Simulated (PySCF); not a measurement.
**NMR shielding calculation of C8H4Zr**

System: C8H4Zr (Zr(CCH)4), SMILES C#[C][Zr]([C]#C)([C]#C)[C]#C.
Method: PBE0/pcJ-1 Zr:dyall-v2z GIAO NMR shielding, spin-free X2C, Gaussian nuclei, gas phase (PySCF 2.14.0).

The geometry comes from this level: GFN2-xTB. It belongs to a series of runs on one base structure; here: no spin-orbit coupling. Figures and captions count atoms from 1; the log counts them from 0 in places.

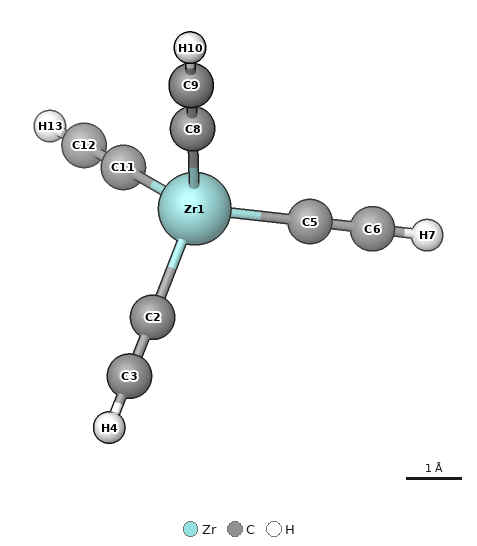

**Figure 1.** The structure as given in the input (ball-and-stick view, seen at a tilt; atoms are numbered from 1 in the order of the input). Sticks mark near contacts. Bond lengths as drawn: C–C 1.21 Å, C–H 1.06 Å and C–Zr 2.23 to 2.24 Å.

## Input
```
{"job": {"kind": "hnmr", "xc": "PBE0", "basis": {"default": "pcJ-1", "Zr": "dyall-v2z"}, "rel": "sf"}, "charge": 0, "multiplicity": 1}
Zr     0.004450     0.000070    -0.007480
C      0.003020    -0.002810     2.227070
C     -0.002380    -0.007660     3.438390
H     -0.007260    -0.010390     4.496980
C      2.113710    -0.002200    -0.749940
C      3.258600     0.001300    -1.145510
H      4.259130     0.003560    -1.491380
C     -1.046720     1.826750    -0.750150
C     -1.619800     2.816390    -1.149370
H     -2.120250     3.681470    -1.498570
C     -1.056070    -1.822980    -0.748420
C     -1.639070    -2.810300    -1.139250
H     -2.147360    -3.673210    -1.482370
```

The first line tells a small driver script what to run in PySCF; the rest is the geometry in Å.

Machine: 1 CPU thread, shared host.

Command:
```bash
OMP_NUM_THREADS=1 python <driver script> task.json out
```

## Log
```
spin-free SCF
coarse grid: 59536 points
cycle   1  E = -3904.6746022916  dE =  6.159e-01  |g| = 8.496e-01  |ddm| = 4.102e+00
cycle   2  E = -3904.1780444188  dE =  4.966e-01  |g| = 1.701e+00  |ddm| = 2.260e+00
cycle   3  E = -3904.8240831236  dE = -6.460e-01  |g| = 3.763e-01  |ddm| = 1.669e+00
cycle   4  E = -3904.8434409012  dE = -1.936e-02  |g| = 2.673e-01  |ddm| = 5.818e-01
cycle   5  E = -3904.8624735312  dE = -1.903e-02  |g| = 4.127e-02  |ddm| = 1.927e-01
cycle   6  E = -3904.8627353497  dE = -2.618e-04  |g| = 6.514e-03  |ddm| = 2.978e-02
cycle   7  E = -3904.8627463414  dE = -1.099e-05  |g| = 2.141e-03  |ddm| = 9.702e-03
cycle   8  E = -3904.8627476759  dE = -1.334e-06  |g| = 3.958e-04  |ddm| = 3.226e-03
final grid: 125560 points
cycle   9  E = -3904.8631017022  dE = -9.023e-07  |g| = 3.059e-03  |ddm| = 1.390e-03
cycle  10  E = -3904.8631007512  dE =  9.511e-07  |g| = 2.105e-03  |ddm| = 2.272e-03
cycle  11  E = -3904.8631001549  dE =  5.963e-07  |g| = 2.577e-03  |ddm| = 3.624e-03
cycle  12  E = -3904.8631018462  dE = -1.691e-06  |g| = 4.641e-04  |ddm| = 2.118e-03
cycle  13  E = -3904.8631019025  dE = -5.624e-08  |g| = 3.277e-05  |ddm| = 3.376e-04
cycle  14  E = -3904.8631019027  dE = -2.583e-10  |g| = 3.340e-06  |ddm| = 3.459e-05
converged SCF energy = -3904.8631019027
check of the scalar solution
cycle   1  E = -3904.8631019027  dE = -3.905e+03  |FDS-SDF| = 3.340e-06
cycle   2  E = -3904.8631019027  dE =  2.092e-11  |FDS-SDF| = 4.568e-06
converged, E = -3904.8631019027

Field gradients (au) and densities at the nuclei (bohr^-3)
atom        Vxx        Vyy        Vzz        centre      nuclear mean
  0 Zr    -0.0042    -0.0057     0.0099      73389.632      72402.675
  1 C      0.2170     0.2170    -0.4339        126.219        126.217
  2 C      0.1810     0.1811    -0.3621        126.181        126.178
  3 H     -0.1824    -0.1824     0.3647          0.464          0.464
  4 C      0.2170     0.2170    -0.4340        126.219        126.216
  5 C      0.1808     0.1810    -0.3619        126.180        126.178
  6 H     -0.1823    -0.1824     0.3647          0.464          0.464
  7 C      0.2170     0.2170    -0.4340        126.219        126.217
  8 C      0.1809     0.1812    -0.3621        126.181        126.178
  9 H     -0.1823    -0.1823     0.3646          0.464          0.464
 10 C      0.2169     0.2170    -0.4339        126.219        126.216
 11 C      0.1809     0.1810    -0.3619        126.180        126.178
 12 H     -0.1823    -0.1823     0.3647          0.464          0.464
without picture change
  0 Zr                           0.0103                    139038.152

Core orbital energies (eV)
atom   shell        mean    spread
  0 Zr 1s       -17875.553   0.000
  0 Zr 2s        -2496.466   0.000
  0 Zr 3s         -418.331   0.000
  0 Zr 4s          -59.263   0.000
  0 Zr 2p        -2225.290   0.000
  0 Zr 3p         -329.222   0.000
  0 Zr 4p          -35.882   0.001
  0 Zr 3d         -182.776   0.001

vertical triplet (scalar unrestricted SCF): 3.749 eV

Shielding tensors (ppm)
atom      isotropic    diamagn.    paramagn.     s11        s22        s33       span
  0 Zr      535.03     3745.91    -3210.88     531.03     536.24     537.81       6.78
  1 C        32.02      248.67     -216.65     -90.55     -90.51     277.13     367.68
  2 C       107.64      267.18     -159.53      32.27      32.28     258.39     226.12
  3 H        30.20       31.87       -1.66      25.55      25.55      39.52      13.98
  4 C        32.06      248.63     -216.57     -90.52     -90.45     277.14     367.66
  5 C       107.64      267.14     -159.50      32.23      32.27     258.43     226.19
  6 H        30.21       31.84       -1.64      25.55      25.55      39.53      13.98
  7 C        32.07      248.67     -216.61     -90.51     -90.44     277.15     367.66
  8 C       107.62      267.16     -159.54      32.22      32.26     258.38     226.16
  9 H        30.20       31.85       -1.65      25.54      25.55      39.52      13.97
 10 C        32.03      248.65     -216.62     -90.55     -90.49     277.14     367.68
 11 C       107.63      267.15     -159.52      32.23      32.27     258.40     226.16
 12 H        30.20       31.85       -1.65      25.54      25.55      39.52      13.98
```

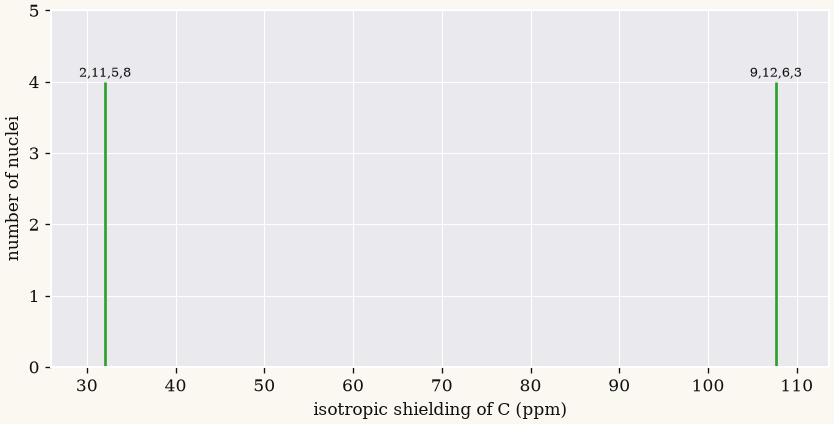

**Figure 2.** Isotropic shieldings of the carbon nuclei in this fixed geometry, labelled by atom number; shielding grows to the right, so chemical shift grows to the left. The least shielded is C2 (32.0 ppm), the most shielded C3 (107.6 ppm).

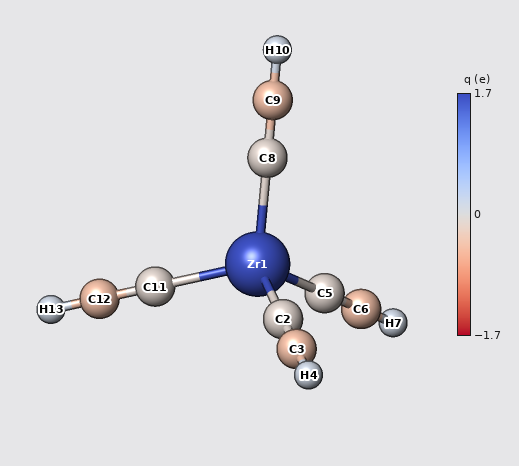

**Figure 3.** Mulliken charges, as the colour of each atom (ball-and-stick view, seen at a tilt; atoms are numbered from 1 in the order of the input). By element: Zr +1.65, C −0.45 to −0.10 and H +0.14 e.

## Summary

- outcome: converged
- total energy: −3904.863102 hartree
- HOMO: −8.22 eV
- LUMO: −3.02 eV
- dipole moment: 0.03 D
- isotropic shielding, Zr: 535.0 ppm
- isotropic shielding, C: 32.0 to 107.6 ppm
- isotropic shielding, H: 30.2 ppm
- wall time: 5.7 min
- peak memory: 1.9 GiB

Hardware: one thread of Intel Xeon Platinum 8488C. The machine was shared with other jobs.
